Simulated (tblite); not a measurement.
## Run report: C3H7NS2Si, geometry relaxation

C3H7NS2Si, SMILES C=N[SiH]1SCCS1, computed with GFN2-xTB geometry optimisation, gas phase (tblite 0.8.0).

It belongs to a series of runs on one base structure; here: H on Si replaced by N=CH2.

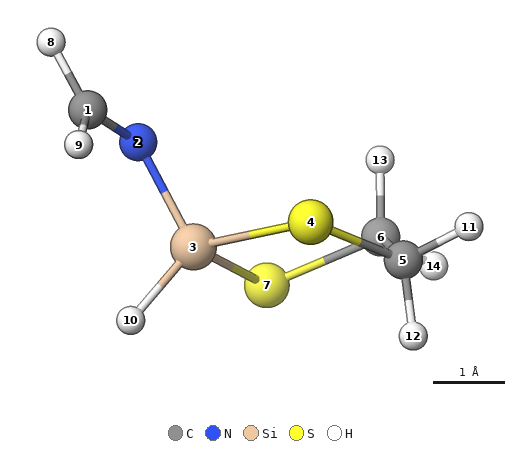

Figure 1. The input geometry (ball-and-stick view, seen at a tilt; atoms are numbered from 1 in the order of the input). Bond lengths as drawn: C–C 1.52 Å, C–H 1.09 to 1.11 Å, C–N 1.29 Å, C–S 1.83 Å, H–Si 1.47 Å, N–Si 1.71 Å and S–Si 2.13 to 2.15 Å.

**Input**
```
{"job": {"kind": "relax", "xc": "GFN2-xTB", "basis": "xTB"}, "charge": 0, "multiplicity": 1}
C      2.990100     0.394600     0.672000
N      1.974800    -0.397900     0.771700
Si     0.856600    -0.405200    -0.519800
S     -0.318200     1.389900    -0.381000
C     -1.957000     0.594500    -0.164400
C     -1.870600    -0.701300     0.632800
S     -0.661200    -1.843300    -0.123300
H      3.735000     0.435600     1.487700
H      3.175800     1.073400    -0.179000
H      1.492400    -0.556500    -1.838400
H     -2.623900     1.303500     0.330000
H     -2.380600     0.401000    -1.164000
H     -1.574900    -0.495600     1.681400
H     -2.839000    -1.193000     0.662700
```

The first line tells a small driver script what to run in tblite; the rest is the geometry in Å.

Command:
```bash
OMP_NUM_THREADS=1 python <driver script> task.json out
```

**Output**
```
step      E/eV     max force
  0    -575.70171    3.097
  1    -575.76774    2.626
  2    -575.81205    0.465
  3    -575.82445    0.397
  4    -575.84303    0.481
  5    -575.85295    0.481
  6    -575.86555    0.337
  7    -575.87355    0.267
  8    -575.88369    0.320
  9    -575.89375    0.378
 10    -575.90367    0.325
 11    -575.91132    0.222
 12    -575.91773    0.284
 13    -575.92482    0.272
 14    -575.93188    0.238
 15    -575.93660    0.137
 16    -575.93982    0.155
 17    -575.94279    0.208
 18    -575.94638    0.218
 19    -575.95129    0.180
 20    -575.95716    0.173
 21    -575.96305    0.190
 22    -575.96764    0.166
 23    -575.97085    0.135
 24    -575.97376    0.144
 25    -575.97644    0.135
 26    -575.97870    0.139
 27    -575.98087    0.158
 28    -575.98328    0.166
 29    -575.98615    0.170
 30    -575.98939    0.199
 31    -575.99216    0.215
 32    -575.99605    0.180
 33    -576.00024    0.172
 34    -576.00401    0.181
 35    -576.00743    0.216
 36    -576.01196    0.274
 37    -576.01731    0.265
 38    -576.02281    0.199
 39    -576.02661    0.295
 40    -576.02652    0.487
 41    -576.03252    0.144
 42    -576.03445    0.119
 43    -576.03715    0.164
 44    -576.03874    0.142
 45    -576.04069    0.119
 46    -576.04206    0.082
 47    -576.04334    0.106
 48    -576.04454    0.087
 49    -576.04550    0.064
 50    -576.04611    0.055
 51    -576.04629    0.050
 52    -576.04663    0.039
 53    -576.04690    0.042
 54    -576.04728    0.039
 55    -576.04762    0.052
 56    -576.04795    0.050
 57    -576.04825    0.049
 58    -576.04856    0.047
 59    -576.04883    0.049
 60    -576.04903    0.041
 61    -576.04914    0.022
 62    -576.04921    0.018
 63    -576.04927    0.015
 64    -576.04932    0.014
 65    -576.04935    0.012
 66    -576.04937    0.012
 67    -576.04938    0.012
 68    -576.04939    0.009
```

**Trajectory as extended XYZ (Å, eV, eV/Å), 8 of the 69 frames kept, from step=0 to step=68**
```
14
Properties=species:S:1:pos:R:3:forces:R:3 step=0 energy=-575.70171
C     2.9901    0.3946    0.6720   -0.9270  -1.0410   0.6990
N     1.9748   -0.3979    0.7717    2.5280   1.7870  -0.0970
Si    0.8566   -0.4052   -0.5198   -0.6640  -0.1400  -0.6090
S    -0.3182    1.3899   -0.3810   -0.3360   0.0980   0.0630
C    -1.9570    0.5945   -0.1644   -0.2450  -0.3330  -0.3110
C    -1.8706   -0.7013    0.6328    0.3030   0.6040   0.3940
S    -0.6612   -1.8433   -0.1233   -0.2340  -0.3180   0.0300
H     3.7350    0.4356    1.4877   -0.5560  -0.0860  -0.4130
H     3.1758    1.0734   -0.1790   -0.0560  -0.4050   0.3590
H     1.4924   -0.5565   -1.8384   -0.3790   0.0160   0.2690
H    -2.6239    1.3035    0.3300    0.2340   0.0540   0.0770
H    -2.3806    0.4010   -1.1640    0.2860   0.0070   0.2290
H    -1.5749   -0.4956    1.6814    0.0530  -0.1070  -0.5170
H    -2.8390   -1.1930    0.6627   -0.0060  -0.1370  -0.1750
14
Properties=species:S:1:pos:R:3:forces:R:3 step=10 energy=-575.90367
C     3.0411    0.4139    0.6862    0.0430   0.0640   0.0450
N     2.0210   -0.3140    0.7159    0.0600   0.1630  -0.1540
Si    0.7930   -0.4010   -0.4956    0.1890   0.0060  -0.0610
S    -0.3478    1.4073   -0.3606   -0.1520  -0.0370   0.0520
C    -1.9673    0.5776   -0.1848    0.0150  -0.0090   0.0380
C    -1.8642   -0.6989    0.6238   -0.0210   0.0490  -0.0410
S    -0.6837   -1.8877   -0.1091   -0.0150   0.0710   0.0390
H     3.6994    0.4105    1.5484    0.0340   0.0190   0.0180
H     3.3250    1.0841   -0.1400   -0.0650  -0.2670   0.1740
H     1.2878   -0.5788   -1.8427   -0.0490  -0.0300  -0.1700
H    -2.6004    1.3042    0.3295   -0.0570  -0.1110  -0.0940
H    -2.3580    0.3750   -1.1830    0.0210   0.0530   0.0260
H    -1.5158   -0.4844    1.6341   -0.1040  -0.0410   0.0370
H    -2.8309   -1.2081    0.6462    0.1010   0.0690   0.0920
14
Properties=species:S:1:pos:R:3:forces:R:3 step=19 energy=-575.95129
C     3.0855    0.4109    0.7158   -0.0720  -0.0080  -0.0640
N     2.0225   -0.2509    0.6588    0.0360   0.0790  -0.0880
Si    0.8032   -0.3642   -0.5578    0.0820  -0.0160   0.0580
S    -0.3707    1.4204   -0.3214   -0.1560  -0.0190   0.0100
C    -1.9846    0.5655   -0.1879    0.0890  -0.0110   0.0430
C    -1.8619   -0.6961    0.6423    0.0090   0.0180  -0.0760
S    -0.6497   -1.8651   -0.0801   -0.0420   0.0980   0.0770
H     3.6773    0.4098    1.6310   -0.1570  -0.0460  -0.0750
H     3.4737    1.0216   -0.1049    0.0490  -0.1120   0.0460
H     1.1536   -0.5910   -1.9542    0.0160   0.0940   0.0850
H    -2.6650    1.2700    0.2978    0.0640  -0.0570  -0.0940
H    -2.3328    0.3552   -1.2029    0.0250  -0.0250   0.1350
H    -1.5314   -0.4669    1.6580   -0.0540  -0.0070  -0.0780
H    -2.8204   -1.2196    0.6740    0.1090   0.0130   0.0210
14
Properties=species:S:1:pos:R:3:forces:R:3 step=29 energy=-575.98615
C     3.1082    0.3845    0.7083   -0.0730  -0.0650   0.0230
N     1.9866   -0.1538    0.5904    0.0340   0.0350   0.0860
Si    0.7795   -0.2984   -0.6069    0.0110   0.0020  -0.0190
S    -0.4133    1.4610   -0.2970   -0.1220  -0.0770  -0.0520
C    -1.9879    0.5415   -0.1914   -0.0080  -0.0170   0.0440
C    -1.8437   -0.6928    0.6737   -0.0010  -0.0030  -0.0530
S    -0.5882   -1.8408   -0.0129   -0.0540   0.1590   0.0270
H     3.5636    0.3903    1.6942    0.0820   0.0550  -0.0230
H     3.6670    0.8551   -0.1025    0.0090  -0.0780   0.0010
H     1.0853   -0.4785   -2.0185   -0.0310   0.0290   0.0280
H    -2.7121    1.2335    0.2405    0.0040  -0.0320   0.0070
H    -2.3040    0.2815   -1.2051    0.0660   0.0010   0.0840
H    -1.5594   -0.4357    1.6974    0.0610   0.0010  -0.1380
H    -2.7823   -1.2479    0.6983    0.0230  -0.0120  -0.0140
14
Properties=species:S:1:pos:R:3:forces:R:3 step=39 energy=-576.02661
C     3.1303    0.3160    0.7336   -0.1420  -0.1270  -0.1510
N     1.9148    0.0179    0.6655    0.2650   0.1280  -0.0160
Si    0.7738   -0.1687   -0.5896   -0.1340   0.0670  -0.0010
S    -0.5225    1.5301   -0.3504   -0.0660  -0.1010   0.0650
C    -2.0319    0.5129   -0.2088   -0.0150  -0.0710  -0.0080
C    -1.8115   -0.6935    0.6739    0.0420   0.0020   0.0040
S    -0.5145   -1.7864   -0.0201   -0.0690   0.1480   0.0250
H     3.5776    0.4441    1.7147    0.0330   0.0060  -0.0500
H     3.7833    0.4425   -0.1386   -0.0900  -0.0060   0.1910
H     1.0400   -0.2788   -2.0163    0.1000  -0.0760   0.0220
H    -2.8042    1.1640    0.2063    0.0440  -0.0680  -0.0620
H    -2.3125    0.1874   -1.2112   -0.0560   0.1100  -0.0210
H    -1.5020   -0.3933    1.6753    0.0100  -0.0420  -0.0090
H    -2.7214   -1.2945    0.7341    0.0790   0.0300   0.0110
14
Properties=species:S:1:pos:R:3:forces:R:3 step=49 energy=-576.04550
C     3.1406    0.2803    0.7306    0.0360   0.0010  -0.0110
N     1.9020    0.1271    0.6715    0.0260   0.0210   0.0170
Si    0.7612   -0.0912   -0.5802   -0.0330   0.0360   0.0420
S    -0.5924    1.5577   -0.3415    0.0260  -0.0380  -0.0410
C    -2.0714    0.4977   -0.2198   -0.0080  -0.0160   0.0160
C    -1.8025   -0.6934    0.6698    0.0060   0.0010  -0.0050
S    -0.4883   -1.7458   -0.0360   -0.0050   0.0330   0.0080
H     3.6054    0.4462    1.6971   -0.0080  -0.0300   0.0320
H     3.8112    0.2653   -0.1299   -0.0280   0.0030  -0.0200
H     1.1050   -0.2543   -1.9818    0.0190  -0.0020  -0.0520
H    -2.8626    1.1237    0.1931   -0.0010  -0.0190   0.0100
H    -2.3475    0.1858   -1.2282   -0.0030  -0.0100   0.0300
H    -1.4737   -0.3767    1.6600   -0.0350   0.0080  -0.0070
H    -2.6877   -1.3229    0.7637    0.0090   0.0120  -0.0170
14
Properties=species:S:1:pos:R:3:forces:R:3 step=58 energy=-576.04856
C     3.1482    0.2693    0.7310    0.0120   0.0100  -0.0110
N     1.9038    0.1710    0.6722    0.0200  -0.0340   0.0090
Si    0.7658   -0.0627   -0.5803   -0.0270   0.0370   0.0120
S    -0.6135    1.5640   -0.3718   -0.0010   0.0080  -0.0090
C    -2.0808    0.4912   -0.2209   -0.0120   0.0030   0.0040
C    -1.8003   -0.6913    0.6738   -0.0010   0.0000  -0.0140
S    -0.4688   -1.7249   -0.0238    0.0180  -0.0130   0.0270
H     3.6164    0.4117    1.7003    0.0080  -0.0050  -0.0100
H     3.8141    0.2287   -0.1333   -0.0210  -0.0030   0.0260
H     1.1249   -0.2371   -1.9783    0.0040  -0.0060  -0.0210
H    -2.8727    1.1101    0.2003   -0.0080   0.0160  -0.0200
H    -2.3656    0.1665   -1.2223   -0.0110   0.0080   0.0100
H    -1.4919   -0.3670    1.6681   -0.0050  -0.0150  -0.0150
H    -2.6805   -1.3300    0.7533    0.0240  -0.0080   0.0110
14
Properties=species:S:1:pos:R:3:forces:R:3 step=68 energy=-576.04939
C     3.1521    0.2630    0.7320   -0.0080  -0.0020  -0.0030
N     1.9065    0.1803    0.6719    0.0060   0.0010   0.0010
Si    0.7657   -0.0466   -0.5799    0.0000   0.0000  -0.0040
S    -0.6256    1.5701   -0.3833   -0.0010   0.0010   0.0050
C    -2.0875    0.4894   -0.2230    0.0030  -0.0010  -0.0020
C    -1.7983   -0.6901    0.6737    0.0020   0.0010  -0.0010
S    -0.4530   -1.7160   -0.0095   -0.0020  -0.0030   0.0000
H     3.6218    0.3982    1.7014    0.0050  -0.0020  -0.0030
H     3.8176    0.2118   -0.1310   -0.0040   0.0010   0.0040
H     1.1242   -0.2279   -1.9788   -0.0020   0.0030   0.0050
H    -2.8804    1.1090    0.1958    0.0000  -0.0050   0.0000
H    -2.3760    0.1615   -1.2221    0.0020  -0.0010  -0.0020
H    -1.4972   -0.3640    1.6692   -0.0040   0.0080  -0.0030
H    -2.6706   -1.3392    0.7521    0.0020   0.0000   0.0020
```

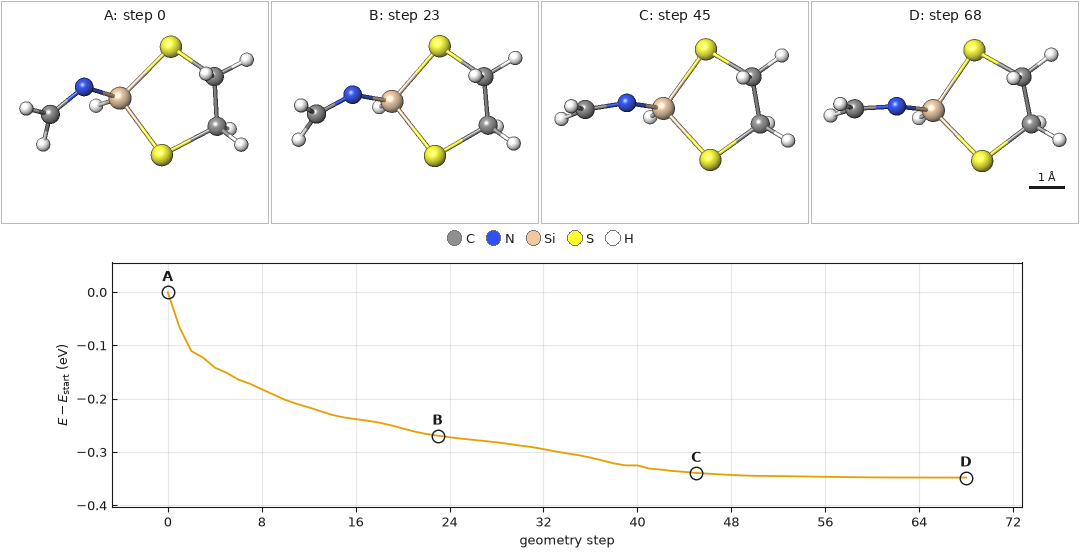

Figure 2. Frames of the relaxation (ball-and-stick view, seen at a tilt) above the curves, on which the letters mark them (steps are counted from 0).

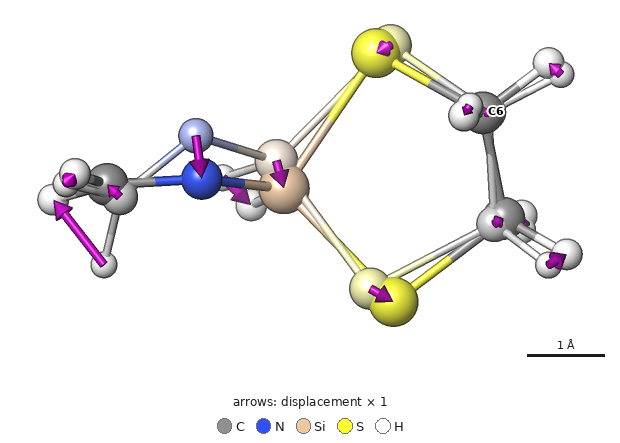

Figure 3. Start (faint) and end (solid) with the displacements as pink arrows, at true length (ball-and-stick view, seen at a tilt). The two geometries are laid on each other by the best rigid fit. The largest move after the best rigid fit is that of H9, 1.09 Å. By element the largest moves are H 1.09 Å, N 0.57 Å, Si 0.38 Å, S 0.35 Å, C 0.23 Å. Among the contacts that change: C1–N2 1.292 → 1.250 Å, C1–H8 1.105 → 1.086 Å, Si3–H10 1.472 → 1.455 Å, Si3–S7 2.128 → 2.144 Å. Among the angles that change: C1–N2–Si3 117.3° → 135.2°, N2–Si3–H10 113.3° → 123.8°, S7–Si3–H10 113.9° → 107.4°. After 68 geometry steps the energy has fallen by 0.348 eV. Largest force component: 2.5 eV/Å at the start, 0.008 eV/Å at the end. (Atoms are counted from 1 in the order of the input.)

**Results in brief**

```json
{"quantity": "outcome", "value": "converged"}
{"quantity": "total energy", "value": "−576.0494 eV"}
{"quantity": "hardware", "value": "1 CPU thread, shared host"}
{"quantity": "wall time", "value": "2.1 s"}
{"quantity": "peak memory", "value": "0.18 GiB"}
```

Hardware: one thread of AMD EPYC. The machine was shared with other jobs.
